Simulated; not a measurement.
# HfC₀.₆₂₅N₀.₃₇₅: bonds in an alloy

A rock-salt alloy, HfC₀.₆₂₅N₀.₃₇₅, in a cell of 512 atoms. Computed with RPBE (a plane-wave cutoff of 420 eV and 1 × 1 × 1 k-points). The mixed sites were filled at random, and cell and atoms were relaxed.

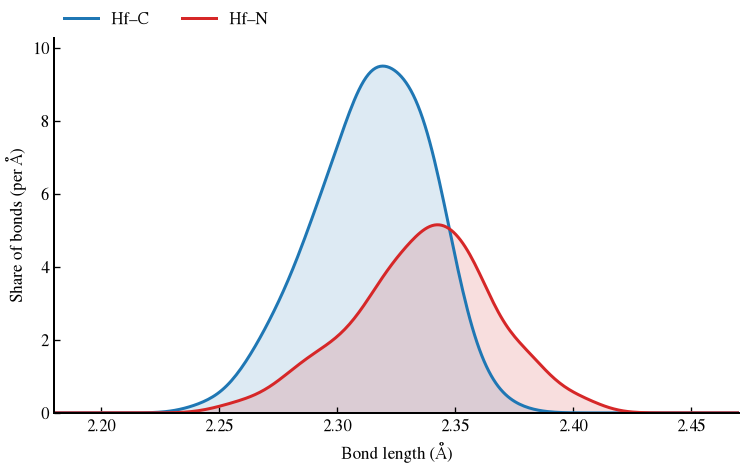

Hf–C bonds average 2.315 Å and Hf–N bonds 2.336 Å. The mean over all bonds is 2.323 Å, though only 28 % of them come within 0.01 Å of it. The curves are smoothed by 0.009 Å.

The run (cell relaxation, RPBE, Hf8C5N3, 512 atoms, k-mesh 1×1×1, cutoff 420 eV) took 2.8 min on 1 × NVIDIA GB200 with 32 threads of Arm Neoverse V2, shared host.
